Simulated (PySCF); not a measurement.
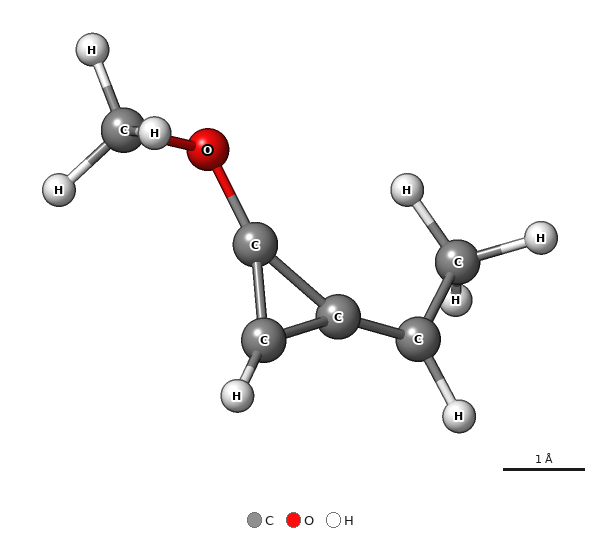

Fig. 1: The structure as given in the input (ball-and-stick view, seen at a tilt). Bond lengths as drawn: C–C 1.31 to 1.50 Å, C–H 1.06 to 1.09 Å and C–O 1.32 to 1.42 Å.

NMR shielding calculation, with input and output: C6H8O

System: C6H8O.
Method: GIAO PBE0/pcSseg-1 NMR shielding, non-relativistic, IEF-PCM chloroform (PySCF 2.14.0).

The geometry comes from this level: GFN2-xTB. It belongs to a series of runs on one base structure; here: solvent chloroform; PBE0/pcSseg-1; grid level 3. Figures and captions count atoms from 1; the log counts them from 0 in places.

### The input
```
{"job": {"kind": "nmr", "xc": "PBE0", "basis": "pcSseg-1", "solvent": "chloroform", "pop": true, "grid": 3}, "charge": 0, "multiplicity": 1}
C     -2.651491    -0.228048     0.569601
C     -1.896173     0.681695    -0.354098
C     -0.592102     0.636124    -0.501053
C      0.684029     1.067227    -1.063762
C      0.698443     0.073037    -0.180195
O      1.373926    -0.813401     0.521296
C      2.780345    -0.788428     0.330063
H     -3.132823     0.343901     1.364343
H     -3.431120    -0.764448     0.027886
H     -1.978554    -0.952211     1.022081
H     -2.476792     1.403424    -0.910923
H      1.200620     1.724045    -1.718671
H      3.190492    -1.571194     0.964429
H      3.033785    -0.984853    -0.714992
H      3.193001     0.181118     0.622084
```

The first line tells a small driver script what to run in PySCF; the rest is the geometry in Å.

Hardware: 1 CPU thread, shared host.

Command:
```bash
OMP_NUM_THREADS=1 python <driver script> task.json out
```

### What the program printed
```
coarse grid: 12568 points
cycle   1  E = -308.0320397293  dE =  1.194e+00  |g| = 5.342e-01  |ddm| = 3.578e+00
cycle   2  E = -307.9953229349  dE =  3.672e-02  |g| = 6.897e-01  |ddm| = 1.027e+00
cycle   3  E = -308.0943530408  dE = -9.903e-02  |g| = 1.074e-01  |ddm| = 6.138e-01
cycle   4  E = -308.0966259709  dE = -2.273e-03  |g| = 3.926e-02  |ddm| = 1.152e-01
cycle   5  E = -308.0969533003  dE = -3.273e-04  |g| = 1.363e-02  |ddm| = 4.133e-02
cycle   6  E = -308.0969950668  dE = -4.177e-05  |g| = 3.428e-03  |ddm| = 1.647e-02
cycle   7  E = -308.0969975873  dE = -2.520e-06  |g| = 1.084e-03  |ddm| = 3.777e-03
final grid: 177256 points
cycle   8  E = -308.1502036882  dE = -2.309e-05  |g| = 1.062e-02  |ddm| = 3.154e-02
cycle   9  E = -308.1501826653  dE =  2.102e-05  |g| = 1.528e-02  |ddm| = 1.664e-02
cycle  10  E = -308.1502257654  dE = -4.310e-05  |g| = 1.920e-03  |ddm| = 1.033e-02
cycle  11  E = -308.1502265686  dE = -8.032e-07  |g| = 2.735e-04  |ddm| = 1.819e-03
cycle  12  E = -308.1502265837  dE = -1.509e-08  |g| = 1.191e-04  |ddm| = 3.432e-04
cycle  13  E = -308.1502265872  dE = -3.471e-09  |g| = 2.051e-05  |ddm| = 1.127e-04
cycle  14  E = -308.1502265873  dE = -8.924e-11  |g| = 5.852e-06  |ddm| = 1.980e-05
```

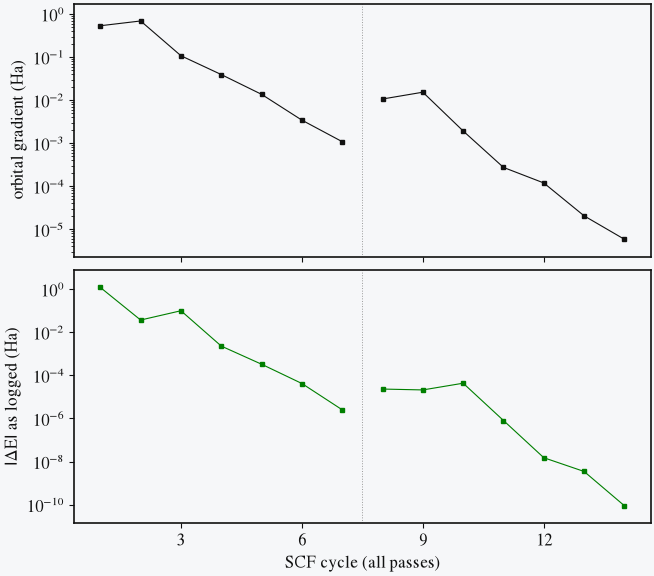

Fig. 2: Convergence of the self-consistent field: orbital gradient and size of the energy change against the SCF cycle. The dotted line marks the change from a coarse to the final integration grid. The first 7 cycles use a coarse grid, the final grid takes over at cycle 8, and the field converges after 14 cycles in all.

```
converged SCF energy = -308.1502265873

GIAO shielding tensors (ppm)
atom      isotropic    diamagn.    paramagn.     s11        s22        s33       span
  0 C      168.120     248.598     -80.478    157.919    159.763    186.679     28.760
  1 C      116.365     258.111    -141.746     53.694    126.243    169.158    115.464
  2 C       65.393     252.462    -187.069    -47.204     67.053    176.329    223.533
  3 C       88.870     259.108    -170.239      5.486     79.885    181.238    175.752
  4 C       24.794     252.671    -227.877    -78.751     39.349    113.785    192.537
  5 O      223.275     398.448    -175.173     71.377    252.360    346.090    274.712
  6 C      125.862     243.347    -117.486     96.390     96.755    184.440     88.050
  7 H       29.767      28.868       0.900     25.544     27.480     36.278     10.734
  8 H       29.842      28.681       1.161     25.610     27.568     36.349     10.739
  9 H       30.099      31.820      -1.721     25.828     30.155     34.313      8.485
 10 H       27.856      31.324      -3.468     23.482     29.269     30.817      7.335
 11 H       25.492      34.172      -8.680     23.986     24.325     28.164      4.178
 12 H       27.316      27.164       0.152     23.586     25.437     32.925      9.338
 13 H       27.508      27.551      -0.043     24.252     25.385     32.887      8.635
 14 H       27.521      27.602      -0.081     24.243     25.397     32.922      8.679
```

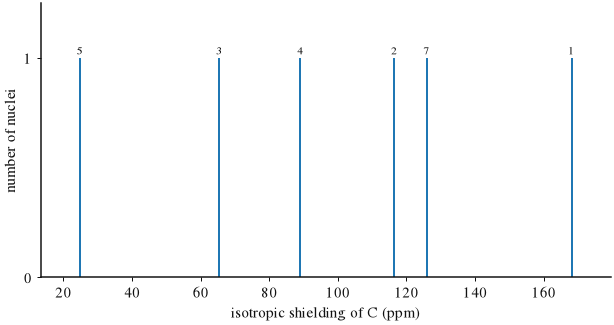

Fig. 3: Isotropic shieldings of the carbon nuclei in this fixed geometry, labelled by atom number; shielding grows to the right, so chemical shift grows to the left. The least shielded is C5 (24.8 ppm), the most shielded C1 (168.1 ppm).

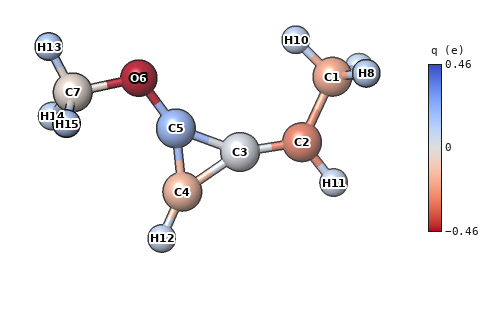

Fig. 4: Mulliken charges, as the colour of each atom (ball-and-stick view, seen at a tilt; atoms are numbered from 1 in the order of the input; Mulliken charges depend strongly on the basis). By element: C −0.31 to +0.21, O −0.44 and H +0.09 to +0.14 e.

### Summary

```csv
quantity,value
outcome,converged
total energy,−308.150227 hartree
HOMO,−5.53 eV
LUMO,0.48 eV
dipole moment,4.03 D
"isotropic shielding, C",24.8 to 168.1 ppm
"isotropic shielding, O",223.3 ppm
"isotropic shielding, H",25.5 to 30.1 ppm
wall time,20 s
peak memory,0.88 GiB
```

### Notes

Settings chosen away from the usual ones: solvent chloroform; PBE0/pcSseg-1; grid level 3.

Hardware used: one thread of Arm Neoverse V1. The machine was shared with other jobs.
